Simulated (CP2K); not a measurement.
# AM1 run of SiCNF2 (SMILES N#C[Si](F)F)

Aim: the vertical ionisation energy of SiCNF2 at AM1, from 2 runs. 

The calculation is run with CP2K 2026.2.

8 further runs of the same task are left out: 3 that didn't finish, 5 set aside as unsound or not needed.

### Step 1. The system as given

SiCNF2: 5 atoms, total charge 0, spin state doublet. As SMILES, `N#C[Si](F)F`. The coordinates come from a PBE0-D4/def2-TZVP relaxation.

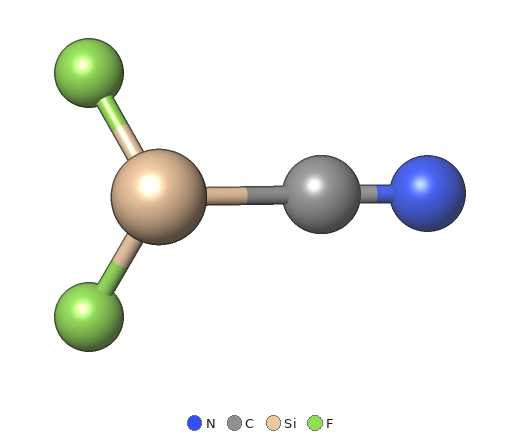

The structure, seen from a chosen angle (nitrogen blue, carbon grey, silicon light orange, fluorine green).

### Step 2. A single-point energy at AM1

The input, job.inp:

```
&GLOBAL
   PROJECT_NAME job
   RUN_TYPE ENERGY
   PRINT_LEVEL MEDIUM
&END GLOBAL

&FORCE_EVAL
   METHOD QUICKSTEP
   &DFT
      CHARGE 0
      MULTIPLICITY 2
      UKS T
      &QS
         METHOD AM1
         EPS_DEFAULT 1.0E-10
         &SE
            &COULOMB
               CUTOFF [angstrom] 50
               RC_RANGE [angstrom] 0
            &END COULOMB
            &EXCHANGE
               CUTOFF [angstrom] 50
               RC_RANGE [angstrom] 0
            &END EXCHANGE
         &END SE
      &END QS
      ! isolated system
      &POISSON
         PERIODIC NONE
         POISSON_SOLVER ANALYTIC
      &END POISSON
      &SCF
         SCF_GUESS ATOMIC
         EPS_SCF 1.0E-07
         MAX_SCF 100
         ADDED_MOS 2
         &DIAGONALIZATION
            ALGORITHM STANDARD
         &END DIAGONALIZATION
         &MIXING
            METHOD DIRECT_P_MIXING
            ALPHA 0.4
         &END MIXING
      &END SCF
      ! extra output
      &PRINT
         &MOMENTS
            PERIODIC F
            REFERENCE COM
            MAX_MOMENT 1
         &END MOMENTS
         &MO ON
            ENERGIES T
            OCCUPATION_NUMBERS T
            NDIGITS 6
            &EACH
               QS_SCF 0
            &END EACH
            ADD_LAST NUMERIC
         &END MO
         &HIRSHFELD OFF
         &END HIRSHFELD
      &END PRINT
   &END DFT
   &SUBSYS
      ! vacuum box
      &CELL
         ABC [angstrom] 15.1 14.9 14.1
         PERIODIC NONE
      &END CELL
      &COORD
         N      1.426100    -1.103800     1.364300
         C      0.743000    -0.566400     0.607500
         Si    -0.192800     0.214100    -0.773500
         F     -1.655600    -0.382400    -0.757500
         F     -0.270900     1.764900    -0.482300
      &END COORD
      &TOPOLOGY
         &CENTER_COORDINATES
         &END CENTER_COORDINATES
      &END TOPOLOGY
   &END SUBSYS
&END FORCE_EVAL
```

Command:

```bash
OMP_NUM_THREADS=1 cp2k.psmp -i job.inp > job.out 2>&1
```

Output:

```text
CP2K| version string:                                       CP2K version 2026.2
 CP2K| Input file name                                                   job.inp

 GLOBAL| Basis set file name                                           BASIS_SET
 GLOBAL| Potential file name                                           POTENTIAL
 GLOBAL| Coordinate file name                                      __STD_INPUT__
 GLOBAL| Method name                                                        CP2K
 GLOBAL| Project name                                                        job
 GLOBAL| Run type                                                         ENERGY
 GLOBAL| FFT library                                                       FFTW3
 GLOBAL| Diagonalization library                                       ScaLAPACK
 GLOBAL| Global print level                                               MEDIUM
 GLOBAL| Total number of message passing processes                             1
 GLOBAL| Number of threads for this process                                    1
 GLOBAL| CPU model name                                                  UNKNOWN

 CELL| Volume [angstrom^3]:                                          3172.359000
 CELL| Vector a [angstrom]:      15.100     0.000     0.000   |a| =    15.100000
 CELL| Vector b [angstrom]:       0.000    14.900     0.000   |b| =    14.900000
 CELL| Vector c [angstrom]:       0.000     0.000    14.100   |c| =    14.100000
 CELL| Angle (b,c), alpha [degree]:                                    90.000000
 CELL| Angle (a,c), beta  [degree]:                                    90.000000
 CELL| Angle (a,b), gamma [degree]:                                    90.000000
 CELL| Numerically orthorhombic:                                             YES
 CELL| Periodicity                                                          NONE

 GENERATE|  Preliminary Number of Bonds generated:                             0
 GENERATE|  Achieved consistency in connectivity generation.

                                   2008 - 2015

 SEMIEMPIRICAL|                             Coulomb Integral cutoff/taper values
 SEMIEMPIRICAL| Cutoff [a.u.]                                             94.486
 SEMIEMPIRICAL| Taper  [a.u.]                                             94.486
 SEMIEMPIRICAL| Range  [a.u.]                                              0.000

 SEMIEMPIRICAL|                            Exchange Integral cutoff/taper values
 SEMIEMPIRICAL| Cutoff [a.u.]                                             94.486
 SEMIEMPIRICAL| Taper  [a.u.]                                             94.486
 SEMIEMPIRICAL| Range  [a.u.]                                              0.000

 ATOMIC KIND INFORMATION

  1. Atomic kind: N                                     Number of atoms:       1

     Orbital Basis Set                                           Nitrogen_STO-6G

       Number of orbital shell sets:                                           2
       Number of orbital shells:                                               2
       Number of primitive Cartesian functions:                               12
       Number of Cartesian basis functions:                                    4
       Number of spherical basis functions:                                    4
       Norm type:                                                              2

     AE Potential information for                                       Nitrogen
       Gaussian exponent of the core charge distribution:               3.555556
       Electronic configuration (s p d ...):                       2   3   0   0

  2. Atomic kind: C                                     Number of atoms:       1

     Orbital Basis Set                                             Carbon_STO-6G

       Number of orbital shell sets:                                           2
       Number of orbital shells:                                               2
       Number of primitive Cartesian functions:                               12
       Number of Cartesian basis functions:                                    4
       Number of spherical basis functions:                                    4
       Norm type:                                                              2

     AE Potential information for                                         Carbon
       Gaussian exponent of the core charge distribution:               3.373250
       Electronic configuration (s p d ...):                       2   2   0   0

  3. Atomic kind: Si                                    Number of atoms:       1

     Orbital Basis Set                                            Silicon_STO-6G

       Number of orbital shell sets:                                           2
       Number of orbital shells:                                               2
       Number of primitive Cartesian functions:                               12
       Number of Cartesian basis functions:                                    4
       Number of spherical basis functions:                                    4
       Norm type:                                                              2

     AE Potential information for                                        Silicon
       Gaussian exponent of the core charge distribution:               1.623245
       Electronic configuration (s p d ...):                       2   2   0   0

  4. Atomic kind: F                                     Number of atoms:       2

     Orbital Basis Set                                           Fluorine_STO-6G

       Number of orbital shell sets:                                           2
       Number of orbital shells:                                               2
       Number of primitive Cartesian functions:                               12
       Number of Cartesian basis functions:                                    4
       Number of spherical basis functions:                                    4
       Norm type:                                                              2

     AE Potential information for                                       Fluorine
       Gaussian exponent of the core charge distribution:               3.858025
       Electronic configuration (s p d ...):                       2   5   0   0

 MOLECULE KIND INFORMATION

 All atoms are their own molecule, skipping detailed information

 TOTAL NUMBERS AND MAXIMUM NUMBERS

  Total number of            - Atomic kinds:                                   4
                             - Atoms:                                          5
                             - Shell sets:                                    10
                             - Shells:                                        10
                             - Primitive Cartesian functions:                 60
                             - Cartesian basis functions:                     20
                             - Spherical basis functions:                     20

  Maximum angular momentum of the orbital basis functions:                     1

 MODULE QUICKSTEP: ATOMIC COORDINATES IN ANGSTROM

   Atom Kind Element         X             Y             Z       Z(eff)     Mass
      1    1 N     7      9.090850      6.015650      8.118900   5.0000  14.0067
      2    2 C     6      8.407750      6.553050      7.362100   4.0000  12.0107
      3    3 Si   14      7.471950      7.333550      5.981100   4.0000  28.0855
      4    4 F     9      6.009150      6.737050      5.997100   7.0000  18.9984
      5    4 F     9      7.393850      8.884350      6.272300   7.0000  18.9984

 SCF PARAMETERS         Density guess:                                    ATOMIC
                        --------------------------------------------------------
                        max_scf:                                             100
                        max_scf_history:                                       0
                        max_diis:                                              4
                        --------------------------------------------------------
                        eps_scf:                                        1.00E-07
                        eps_scf_history:                                0.00E+00
                        eps_diis:                                       1.00E-01
                        eps_eigval:                                     1.00E-05
                        --------------------------------------------------------
                        level_shift [a.u.]:                             0.000000
                        added MOs                                         2    2
                        --------------------------------------------------------
                        Mixing method:                           DIRECT_P_MIXING
                        --------------------------------------------------------
                        No outer SCF

 PW_GRID| Information for grid number                                          1
 PW_GRID| Cutoff [a.u.]                                                      1.0
 PW_GRID| spherical cutoff:                                                   NO
 PW_GRID|   Bounds   1             -7       7                Points:          15
 PW_GRID|   Bounds   2             -7       7                Points:          15
 PW_GRID|   Bounds   3             -6       5                Points:          12
 PW_GRID| Volume element (a.u.^3)   7.929         Volume (a.u.^3)     21408.1399
 PW_GRID| Grid span                                                    FULLSPACE

 POISSON| Solver                                                        ANALYTIC
 POISSON| Periodicity                                                       NONE

 Extrapolation method: initial_guess

 Spin 1

 Number of electrons:                                                         14
 Number of occupied orbitals:                                                 14
 Number of molecular orbitals:                                                16

 Spin 2

 Number of electrons:                                                         13
 Number of occupied orbitals:                                                 13
 Number of molecular orbitals:                                                15

 Number of orbital functions:                                                 20
 Number of independent orbital functions:                                     20

 SCF WAVEFUNCTION OPTIMIZATION

  Step     Update method      Time    Convergence         Total energy    Change
  ------------------------------------------------------------------------------
     1 P_Mix/Diag. 0.40E+00    0.0     0.35716967       -46.2076268391 -4.62E+01
     2 P_Mix/Diag. 0.40E+00    0.0     0.20383607       -47.9002103515 -1.69E+00
     3 P_Mix/Diag. 0.40E+00    0.0     0.12467812       -49.0913511729 -1.19E+00
     4 P_Mix/Diag. 0.40E+00    0.0     0.07601104       -49.8753914832 -7.84E-01
     5 DIIS/Diag.  0.52E-02    0.0     0.06704121       -50.3727061968 -4.97E-01
     6 DIIS/Diag.  0.16E-02    0.0     0.00562392       -51.1630403121 -7.90E-01
     7 DIIS/Diag.  0.40E-02    0.0     0.00670995       -51.1625354032  5.05E-04
     8 DIIS/Diag.  0.23E-02    0.0     0.00912427       -51.1629560380 -4.21E-04
     9 DIIS/Diag.  0.15E-02    0.0     0.00378644       -51.1630779038 -1.22E-04
    10 DIIS/Diag.  0.20E-03    0.0     0.00077587       -51.1631473365 -6.94E-05
    11 DIIS/Diag.  0.12E-03    0.0     0.00131114       -51.1631483488 -1.01E-06
    12 DIIS/Diag.  0.26E-04    0.0     0.00008823       -51.1631490903 -7.42E-07
    13 DIIS/Diag.  0.19E-04    0.0     0.00010182       -51.1631491099 -1.95E-08
    14 DIIS/Diag.  0.95E-05    0.0     0.00005682       -51.1631491242 -1.43E-08
    15 DIIS/Diag.  0.45E-05    0.0     0.00004121       -51.1631491284 -4.27E-09
    16 DIIS/Diag.  0.18E-05    0.0     0.00001081       -51.1631491299 -1.50E-09
    17 DIIS/Diag.  0.84E-06    0.0     0.00000411       -51.1631491301 -1.48E-10
    18 DIIS/Diag.  0.33E-06    0.0     0.00000111       -51.1631491301 -3.18E-11
    19 DIIS/Diag.  0.20E-06    0.0     0.00000105       -51.1631491301 -4.73E-12
    20 DIIS/Diag.  0.78E-07    0.0     0.00000037       -51.1631491301 -1.95E-12
    21 DIIS/Diag.  0.70E-07    0.0     0.00000047       -51.1631491301 -1.85E-13
    22 DIIS/Diag.  0.28E-07    0.0     0.00000041       -51.1631491301 -2.63E-13
    23 DIIS/Diag.  0.56E-07    0.0     0.00000018       -51.1631491301  1.85E-13
    24 DIIS/Diag.  0.35E-07    0.0     0.00000006       -51.1631491301 -1.07E-13

  *** SCF run converged in    24 steps ***

  Core-core repulsion energy [eV]:                           1604.58405806292626
  Core Hamiltonian energy [eV]:                             -2344.12679642939656
  Two-electron integral energy [eV]:                        -1305.35470384673158
  Electronic energy [eV]:                                   -2996.80414835276224

  Total energy [eV]:                                        -1392.22009028983621

  Atomic reference energy [eV]:                              1385.45561019162392
  Heat of formation [kcal/mol]:                              -155.99262922201930

 MO| ALPHA EIGENVALUES AND OCCUPATION NUMBERS
 MO|
 MO|  Index      Eigenvalue [a.u.]        Eigenvalue [eV]             Occupation
 MO|      1              -1.804791             -49.110850               1.000000
 MO|      2              -1.795854             -48.867684               1.000000
 MO|      3              -1.347930             -36.679034               1.000000
 MO|      4              -0.771619             -20.996816               1.000000
 MO|      5              -0.659132             -17.935902               1.000000
 MO|      6              -0.607006             -16.517474               1.000000
 MO|      7              -0.601570             -16.369545               1.000000
 MO|      8              -0.571761             -15.558399               1.000000
 MO|      9              -0.554745             -15.095369               1.000000
 MO|     10              -0.542558             -14.763763               1.000000
 MO|     11              -0.513231             -13.965728               1.000000
 MO|     12              -0.505903             -13.766309               1.000000
 MO|     13              -0.477357             -12.989554               1.000000
 MO|     14              -0.348685              -9.488196               1.000000
 MO|     15               0.023319               0.634535               0.000000
 MO|     16               0.038897               1.058429               0.000000
 MO| Sum:                                                              14.000000
 MO| E(Fermi):           -0.348685 a.u.         -9.488196 eV
 MO| Band gap:            0.372004 a.u.         10.122731 eV

 MO| BETA EIGENVALUES AND OCCUPATION NUMBERS
 MO|
 MO|  Index      Eigenvalue [a.u.]        Eigenvalue [eV]             Occupation
 MO|      1              -1.793927             -48.815234               1.000000
 MO|      2              -1.785334             -48.581419               1.000000
 MO|      3              -1.345835             -36.622039               1.000000
 MO|      4              -0.765811             -20.838772               1.000000
 MO|      5              -0.644609             -17.540703               1.000000
 MO|      6              -0.589653             -16.045272               1.000000
 MO|      7              -0.585289             -15.926519               1.000000
 MO|      8              -0.567239             -15.435345               1.000000
 MO|      9              -0.541788             -14.742800               1.000000
 MO|     10              -0.537982             -14.639246               1.000000
 MO|     11              -0.507131             -13.799739               1.000000
 MO|     12              -0.505332             -13.750789               1.000000
 MO|     13              -0.475750             -12.945803               1.000000
 MO|     14              -0.041379              -1.125988               0.000000
 MO|     15               0.042297               1.150963               0.000000
 MO| Sum:                                                              13.000000
 MO| E(Fermi):           -0.475750 a.u.        -12.945803 eV
 MO| Band gap:            0.434370 a.u.         11.819814 eV

 POPULATION ANALYSIS

 # Atom  Element  Kind  Atomic population (alpha,beta)   Net charge  Spin moment
      1     N        1           2.528776     2.479289    -0.008065     0.049488
      2     C        2           2.244552     2.278184    -0.522736    -0.033632
      3     Si       3           1.714471     0.867121     1.418408     0.847351
      4     F        4           3.756100     3.687703    -0.443803     0.068397
      5     F        4           3.756100     3.687703    -0.443804     0.068397
 # Total charge and spin        14.000000    13.000000    -0.000000

 SE_DIPOLE| Dipole type                                             non-periodic
 SE_DIPOLE| Moment [a.u.]          -0.02863214      -0.12757478       1.13933896
 SE_DIPOLE| Moment [Debye]         -0.07277562      -0.32426272       2.89591050
 SE_DIPOLE| Derivative [a.u.]       0.00000000       0.00000000       0.00000000

 ENERGY| Total FORCE_EVAL ( QS ) energy [hartree]            -51.163149130116565

 MEMORY| Estimated peak process memory [MiB]                                 138

 -------------------------------------------------------------------------------
 ----                             MULTIGRID INFO                            ----
 -------------------------------------------------------------------------------
 total grid count     :          2352              cutoff [a.u.]            1.00

 -------------------------------------------------------------------------------
 -                                                                             -
 -                                T I M I N G                                  -
 -                                                                             -
 -------------------------------------------------------------------------------
 SUBROUTINE                       CALLS  ASD         SELF TIME        TOTAL TIME
                                MAXIMUM       AVERAGE  MAXIMUM  AVERAGE  MAXIMUM
 CP2K                                 1  1.0    0.002    0.002    0.047    0.047
 qs_energies                          1  2.0    0.000    0.000    0.041    0.041
 scf_env_do_scf                       1  3.0    0.000    0.000    0.040    0.040
 scf_env_do_scf_inner_loop           24  4.0    0.001    0.001    0.040    0.040
 qs_scf_new_mos                      24  5.0    0.000    0.000    0.029    0.029
 calculate_dm_sparse                 48  6.0    0.000    0.000    0.018    0.018
 cp_dbcsr_plus_fm_fm_t               48  7.0    0.000    0.000    0.018    0.018
 dbcsr_multiply_generic              48  8.0    0.001    0.001    0.014    0.014
 qs_ks_update_qs_env                 24  5.0    0.000    0.000    0.008    0.008
 make_m2s                            96  9.0    0.000    0.000    0.008    0.008
 rebuild_ks_matrix                   24  6.0    0.000    0.000    0.008    0.008
 build_se_fock_matrix                24  7.0    0.000    0.000    0.008    0.008
 build_fock_matrix_coulomb           24  8.0    0.001    0.001    0.006    0.006
 dbcsr_finalize                     835 10.3    0.001    0.001    0.005    0.005
 dbcsr_complete_redistribute        144  8.3    0.002    0.002    0.004    0.004
 -------------------------------------------------------------------------------

 -------------------------------------------------------------------------------
```

It took 0.24 s on 1 thread of Arm Neoverse V2, shared host.

(Part 1 of 2 ends here.)
